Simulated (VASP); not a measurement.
# CdF2 (111), 3 units in VASP, part 2 of 3

Wanted: how CdF2 (111), 3 units relaxes, and what it costs to take an electron out.

VASP 6.6.1; PBE; plane waves and PAW (F, Cd).

So far. Step 2 (Surface relaxation): The run ended after 13 ionic steps, 0.106 eV below its first step, once the forces on the free atoms met EDIFFG = -0.03.

## (3) Potential and states of the slab

A static run writes the electrostatic potential without exchange and correlation (LVHAR), which is flat in the vacuum and gives the level to count from. The dipole correction cancels the field that unlike faces would set up across the vacuum.

The input, INCAR:

```
SYSTEM = CdF2
PREC = Normal
ENCUT = 400
EDIFF = 1E-06
NELM = 120
ISMEAR = 0
SIGMA = 0.05
LREAL = .FALSE.
ALGO = Fast
GGA = PE
NBANDS = 61
LORBIT = 11
LWAVE = .FALSE.
LCHARG = .TRUE.
IDIPOL = 3
LDIPOL = .TRUE.
DIPOL = 0.5 0.5 0.5
LVHAR = .TRUE.
LVACPOTAV = .TRUE.
LELF = .TRUE.
NEDOS = 1500
```

The input, POSCAR:

```
CdF2
1.0
    3.8113055500      0.0000000000      0.0000000000
   -1.9056527800      3.3006874300      0.0000000000
    0.0000000000      0.0000000000     25.7797948773
F Cd
6 3
Direct
    0.6666666700      0.3333333300      0.3406467427
    0.0000000000      0.0000000000      0.4053663452
    0.3333333300      0.6666666700      0.4679418213
    0.6666666700      0.3333333300      0.5320581787
    0.0000000000      0.0000000000      0.5946336548
    0.3333333300      0.6666666700      0.6593532573
    0.3333333300      0.6666666700      0.3733463824
    0.0000000000      0.0000000000      0.5000000000
    0.6666666700      0.3333333300      0.6266536176
```

The input, KPOINTS:

```
Automatic mesh
0
Gamma
12 12 1
0 0 0
```

The input, KPOINTS_OPT:

```
Line mode
14
Line-mode
Reciprocal
  0.00000000   0.00000000   0.00000000 GAMMA
  0.50000000   0.00000000   0.00000000 M

  0.50000000   0.00000000   0.00000000 M
  0.33333333   0.33333333   0.00000000 K

  0.33333333   0.33333333   0.00000000 K
  0.00000000   0.00000000   0.00000000 GAMMA
```

PAW data sets: F and Cd (PBE family, release 64).

Started as:

```
> mpirun -np 4 vasp_std
```

Log:

```text
[banner, memory and clock lines left out]
running    4 mpi-ranks, on    1 nodes
 distrk:  each k-point on    4 cores,    1 groups
 distr:  one band on    1 cores,    4 groups

 POSCAR found type information on POSCAR F Cd
 POSCAR found :  2 types and       9 ions
 LDA part: xc-table for (Slater+PW92), standard interpolation
|                                                                             |
|           W    W    AA    RRRRR   N    N  II  N    N   GGGG   !!!           |
|           W    W   A  A   R    R  NN   N  II  NN   N  G    G  !!!           |
|           W    W  A    A  R    R  N N  N  II  N N  N  G       !!!           |
|           W WW W  AAAAAA  RRRRR   N  N N  II  N  N N  G  GGG   !            |
|           WW  WW  A    A  R   R   N   NN  II  N   NN  G    G                |
|           W    W  A    A  R    R  N    N  II  N    N   GGGG   !!!           |
|                                                                             |
|     The number of bands has been changed from the values supplied in        |
|     The orbitals not found in the WAVECAR file will be initialized with     |
|     random numbers, which is usually adequate. For correlated               |
|     calculations, however, you should redo the groundstate calculation.     |
|     I found NBANDS = 61. Now, NBANDS = 64.                                  |
|                                                                             |

 POSCAR, INCAR and KPOINTS ok, starting setup
 FFT: planning ... GRIDC
 FFT: planning ... GRID_SOFT
 FFT: planning ... GRID
 WAVECAR not read
 entering main loop
       N       E                     dE             d eps       ncg     rms          rms(c)
DAV:   1     0.571420921965E+03    0.57142E+03   -0.33136E+04  2624   0.863E+02
DAV:   2     0.443120569005E+01   -0.56699E+03   -0.54201E+03  2912   0.278E+02
DAV:   3    -0.375545741664E+02   -0.41986E+02   -0.41667E+02  2840   0.774E+01
DAV:   4    -0.379219063386E+02   -0.36733E+00   -0.36724E+00  2632   0.783E+00
DAV:   5    -0.379240757204E+02   -0.21694E-02   -0.21694E-02  2784   0.569E-01    0.163E+01
RMM:   6    -0.326192252262E+02    0.53049E+01   -0.14062E+01  2776   0.123E+01    0.124E+01
RMM:   7    -0.325044839639E+02    0.11474E+00   -0.52167E-01  2969   0.293E+00    0.713E+00
RMM:   8    -0.323993825166E+02    0.10510E+00   -0.18779E-01  2771   0.223E+00    0.225E+00
RMM:   9    -0.323946105702E+02    0.47719E-02   -0.26671E-02  2833   0.901E-01    0.274E-01
RMM:  10    -0.323958662537E+02   -0.12557E-02   -0.76238E-03  2963   0.298E-01    0.206E-01
RMM:  11    -0.323961692182E+02   -0.30296E-03   -0.68360E-04  2911   0.125E-01    0.510E-02
RMM:  12    -0.323961687022E+02    0.51600E-06   -0.14328E-04  2971   0.551E-02    0.956E-03
RMM:  13    -0.323961834058E+02   -0.14704E-04   -0.17505E-05  3029   0.174E-02    0.657E-03
RMM:  14    -0.323961961435E+02   -0.12738E-04   -0.25208E-06  2546   0.525E-03    0.359E-03
RMM:  15    -0.323962044530E+02   -0.83095E-05   -0.82199E-07  2484   0.288E-03    0.215E-03
RMM:  16    -0.323962123518E+02   -0.78988E-05   -0.52266E-07  2472   0.241E-03    0.287E-03
RMM:  17    -0.323962147273E+02   -0.23756E-05   -0.24082E-07  2381   0.165E-03    0.193E-03
RMM:  18    -0.323962166684E+02   -0.19410E-05   -0.41240E-08  1989   0.746E-04    0.191E-03
RMM:  19    -0.323962171532E+02   -0.48483E-06   -0.60921E-09  1642   0.517E-04
|                                                                             |
|           W    W    AA    RRRRR   N    N  II  N    N   GGGG   !!!           |
|           W    W   A  A   R    R  NN   N  II  NN   N  G    G  !!!           |
|           W    W  A    A  R    R  N N  N  II  N N  N  G       !!!           |
|           W WW W  AAAAAA  RRRRR   N  N N  II  N  N N  G  GGG   !            |
|           WW  WW  A    A  R   R   N   NN  II  N   NN  G    G                |
|           W    W  A    A  R    R  N    N  II  N    N   GGGG   !!!           |
|                                                                             |
|     Did not find any points to average over, which means that no vacuum     |
|     field-free region was found. Please increase the size of  your cell     |
|     in the dimension of the dipole correction to obtain accurate            |
|     workfunction values.                                                    |
|                                                                             |

   1 F= -.32396217E+02 E0= -.32396217E+02  d E =-.155787E-11
 Start KPOINTS_OPT (optional k-point list driver)
k-point batch [1-19\42]
       N       E                     dE             ncg
DAV:   1    -0.539196821426E+04   -0.29561E+05     2576
DAV:   2    -0.159060907295E+05   -0.10514E+05     2928
DAV:   3    -0.167336210679E+05   -0.82753E+03     2760
DAV:   4    -0.167410191519E+05   -0.73981E+01     2704
DAV:   5    -0.167410694993E+05   -0.50347E-01     2704
DAV:   6    -0.167410699939E+05   -0.49451E-03     2696
DAV:   7    -0.167410699999E+05   -0.60310E-05     2408
DAV:   8    -0.167410700001E+05   -0.16523E-06     1808
[...]
k-point batch [39-42\42]
       N       E                     dE             ncg
DAV:   1     0.264880745999E+05   -0.14573E+04      536
DAV:   2     0.242291378605E+05   -0.22589E+04      616
DAV:   3     0.240558552154E+05   -0.17328E+03      576
DAV:   4     0.240544406255E+05   -0.14146E+01      576
DAV:   5     0.240544315418E+05   -0.90837E-02      584
DAV:   6     0.240544314638E+05   -0.77919E-04      576
DAV:   7     0.240544314631E+05   -0.76936E-06      504
|                                                                             |
|           W    W    AA    RRRRR   N    N  II  N    N   GGGG   !!!           |
|           W    W   A  A   R    R  NN   N  II  NN   N  G    G  !!!           |
|           W    W  A    A  R    R  N N  N  II  N N  N  G       !!!           |
|           W WW W  AAAAAA  RRRRR   N  N N  II  N  N N  G  GGG   !            |
|           WW  WW  A    A  R   R   N   NN  II  N   NN  G    G                |
|           W    W  A    A  R    R  N    N  II  N    N   GGGG   !!!           |
|                                                                             |
|     Did not find any points to average over, which means that no vacuum     |
|     field-free region was found. Please increase the size of  your cell     |
|     in the dimension of the dipole correction to obtain accurate            |
|     workfunction values.                                                    |
|                                                                             |
```

It took 67 s on 4 MPI ranks of Intel Xeon 6975P-C (Granite Rapids), shared host; peak memory 0.91 GiB; 3.9 min of CPU time.

OUTCAR, selected parts (step 3):

```text
The static configuration has the point symmetry D_3d.

 Found     19 irreducible k-points:

   k-points           NKPTS =     19   k-points in BZ     NKDIM =     19   number of bands    NBANDS=     64

   NELECT =      78.0000    total number of electrons

 E-fermi :  -5.6466

 k-point     1 :       0.0000    0.0000    0.0000
  band No.  band energies     occupation
    ...
     35      -6.2396      2.00000
     36      -6.1108      2.00000
     37      -6.1105      2.00000
     38      -6.1020      2.00000
     39      -6.1018      2.00000
     40      -2.7073      0.00000
     41      -1.9275      0.00000
     42      -0.5073      0.00000
     43       1.8773      0.00000
     44       2.1022      0.00000
    ...

 k-point     2 :       0.0833   -0.0000    0.0000
  band No.  band energies     occupation
    ...
     35      -6.2318      2.00000
     36      -6.1347      2.00000
     37      -6.1228      2.00000
     38      -6.0977      2.00000
     39      -6.0881      2.00000
     40      -2.4917      0.00000
     41      -1.7698      0.00000
     42      -0.4037      0.00000
     43       1.9707      0.00000
     44       2.1885      0.00000
    ...

  Total       -9.1258458     -9.1258458     -7.1413071      0.0000000     -0.0000000      0.0000000
  in kB      -45.0843783    -45.0843784    -35.2801698      0.0000001     -0.0000000      0.0000000
  external PRESSURE =     -41.8163088 kB  Pullay stress =       0.0000000 kB

 POSITION                                       TOTAL-FORCE (eV/Angst)
 -----------------------------------------------------------------------------------
      1.90565      1.10023      8.78180        -0.000000      0.000000     -0.002614
      0.00000      0.00000     10.45026         0.000000      0.000000     -0.012194
     -0.00000      2.20046     12.06344        -0.000000      0.000000      0.003648
      1.90565      1.10023     13.71635         0.000000      0.000000     -0.003648
      0.00000      0.00000     15.32953        -0.000000     -0.000000      0.012194
     -0.00000      2.20046     16.99799         0.000000     -0.000000      0.002614
     -0.00000      2.20046      9.62479         0.000000      0.000000      0.000880
      0.00000      0.00000     12.88990        -0.000000     -0.000000      0.000000
      1.90565      1.10023     16.15500        -0.000000     -0.000000     -0.000880
 -----------------------------------------------------------------------------------
    total drift:                                0.000000      0.000000      0.000000

  FREE ENERGIE OF THE ION-ELECTRON SYSTEM (eV)
  ---------------------------------------------------
  free  energy   TOTEN  =       -32.3962171532 eV

  energy  without entropy=      -32.3962171532  energy(sigma->0) =      -32.39621715

[... 8 parts as in an earlier step ...]

[... 6 further parts left out ...]
```

This step gave:

| Property | Result |
| --- | --- |
| electronic cycles | 19 |
| Fermi energy | -5.647 eV |
| least gap on mesh and path | 3.163 eV |
| least direct gap on mesh and path | 3.394 eV |
| ionisation potentials of the upper and lower face | 8.408, 8.408 eV |
| electron affinities of the upper and lower face | 5.245, 5.245 eV |

Electronic bands along the path, in eV, zero at the valence-band top; v1 is the highest filled band, c1 the lowest empty one:

| point | v4 | v3 | v2 | v1 | c1 | c2 | c3 | c4 |
| --- | --- | --- | --- | --- | --- | --- | --- | --- |
| Γ | -0.24 | -0.24 | -0.23 | -0.23 | 3.16 | 3.94 | 5.36 | 7.75 |
| M | -0.26 | -0.18 | -0.06 | 0.00 | 6.70 | 6.73 | 7.25 | 9.22 |
| K | -0.26 | -0.13 | -0.12 | -0.12 | 7.05 | 7.05 | 7.51 | 10.23 |
| Γ | -0.24 | -0.24 | -0.23 | -0.23 | 3.16 | 3.94 | 5.36 | 7.75 |

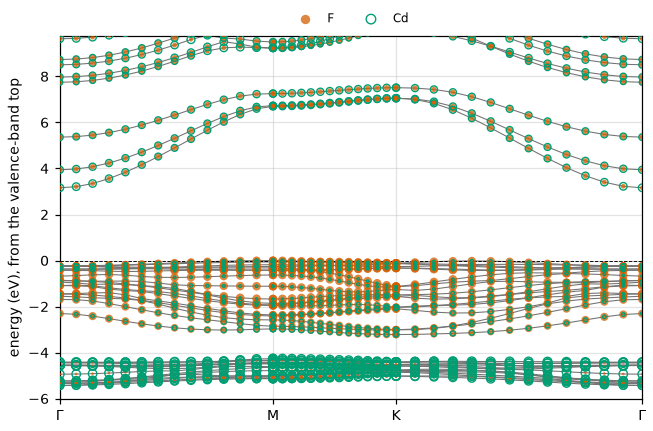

Electronic bands along the path; dots are coloured as in the legend, and their area grows with the weight.

The density of states has structure finer than the step of the table below, so its rows give means over 2 eV, whole bins alone (the curve runs from -12.0 to 11.1 eV). Peaks (eV: height): total -5.0: 34.8, -4.5: 49.0, -1.6: 16.7, -0.4: 33.4; F p -5.0: 3.75, -2.3: 6.29, -1.6: 11.1, -0.4: 25.1; Cd s 6.5: 1.59, 6.7: 1.86, 6.9: 2.01, 7.3: 1.73; Cd p -1.6: 0.482, 9.3: 0.852, 9.9: 1.05, 10.3: 0.877; Cd d -5.0: 27.1, -4.4: 45.4.

Means over bins of 0.086 eV. The density of states by energy, zero at the valence-band top; means over each step; values in states/eV/cell:

| energy (eV) | total | F p | Cd s | Cd p | Cd d |
| --- | --- | --- | --- | --- | --- |
| -8 | 0 | 0 | 0 | 0 | 0 |
| -6 | 3.94 | 0.463 | 0.00555 | 0.00557 | 3.03 |
| -4 | 11.7 | 0.765 | 0.0764 | 0.00724 | 9.93 |
| -2 | 8.93 | 5.62 | 0.237 | 0.199 | 0.679 |
| 0 | 8.39 | 6.15 | 0.00716 | 0.0299 | 0.799 |
| 2 | 0 | 0 | 0 | 0 | 0 |
| 4 | 0.463 | 0.0652 | 0.154 | 0.00588 | 0.00158 |
| 6 | 2.02 | 0.462 | 0.749 | 0.0351 | 0.00972 |
| 8 | 1.43 | 0.187 | 0.267 | 0.0481 | 0.00427 |
| 10 | 4.86 | 0.347 | 0.186 | 0.520 | 0.0247 |

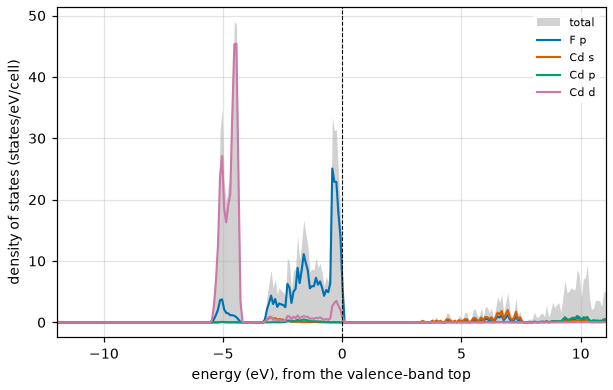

Density of states against energy.

The planar average of the electrostatic potential oscillates, so the rows of the table below give means over windows of 1.74 Å about each position, cut where the curve ends. Its maxima inside the range that stand out by 2 % of the span (Å: eV): 9.5: 0.9, 11.3: 6.54, 13.0: 0.823, 14.5: 6.54, 16.3: 0.9. Its minima: 9.0: -1.31, 10.2: -1.43, 12.3: -1.46, 13.5: -1.46, 15.6: -1.43, 16.8: -1.31.

Zero at the Fermi level. Table of planar average of the electrostatic potential by height; means over each step:

| height (Å) | planar average of the electrostatic potential (eV) |
| --- | --- |
| 0.87 | 8.19 |
| 2.61 | 8.18 |
| 4.35 | 8.18 |
| 6.09 | 8.18 |
| 7.83 | 6.39 |
| 9.57 | -0.276 |
| 11.31 | 3.07 |
| 13.05 | -0.261 |
| 14.79 | 2.92 |
| 16.53 | 0.289 |
| 18.27 | 7.56 |
| 20.01 | 8.18 |
| 21.75 | 8.18 |
| 23.49 | 8.19 |
| 25.23 | 8.19 |

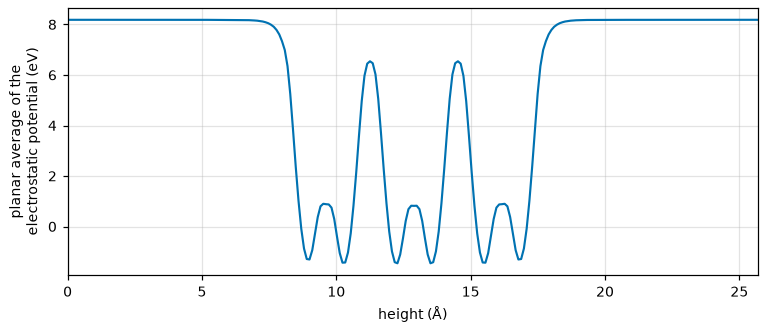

Planar average of the electrostatic potential against height.

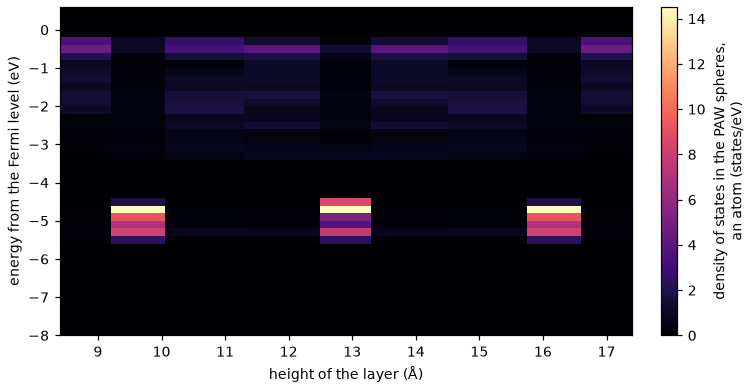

Density of states in the PAW spheres, an atom over height of the layer and energy from the Fermi level.

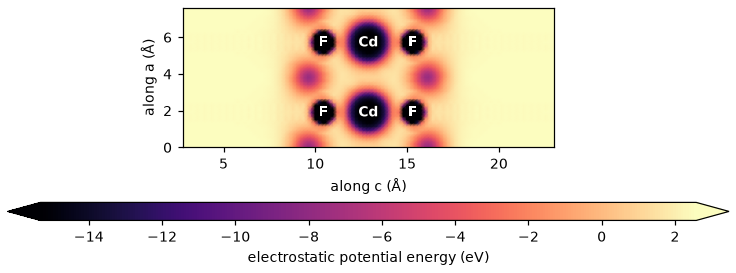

Electrostatic potential energy in the ca plane at fractional y = 0.000, with atoms of F and Cd within 0.2 Å of it. With pseudopotentials it is smooth inside the atoms' cores, unlike the true potential. The map starts off the cell's origin, so that atoms lie inside it. The far vacuum is left out of the map.

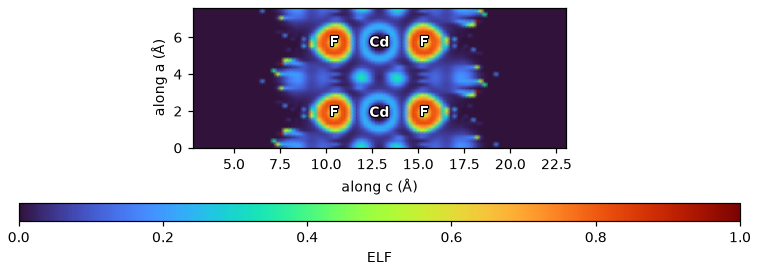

ELF in the ca plane at fractional y = 0.000, with atoms of F and Cd within 0.2 Å of it. It is the smooth field of the valence electrons, not physical close to the nuclei. The map starts off the cell's origin, so that atoms lie inside it. The far vacuum is left out of the map.

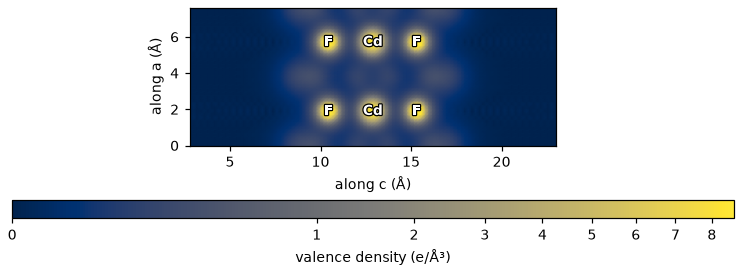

Valence density in the ca plane at fractional y = 0.000, with atoms of F and Cd within 0.2 Å of it. It is the smooth field of the valence electrons, not physical close to the nuclei. The map starts off the cell's origin, so that atoms lie inside it. The colour scale is stretched toward low values. The far vacuum is left out of the map.

The map of layer states is cut here 0.5 eV above the Fermi level, so it leaves out the states above that.

The program warns that it found no field-free vacuum at its default tolerance, so these levels carry more doubt.

(Part 2 of 3 ends here.)

[Lines on the potential files, build, host, timing and source positions are cut from VASP's logs without a mark.]

[Logs are printed without paths, hosts, clocks, repeated set-up lines and the standing remarks that a program may print on its own settings, such as how far it seeks lower states.]

[Hosts, paths, dates, database ids (printed as entryN), source tags and the programs' standing remarks are cut or masked in the printed files.]

[Runs that stopped without an error message from VASP are left out.]

[In band tables of VASP the shares of atoms and orbitals are scaled to a sum of 1 inside the atoms' spheres.]
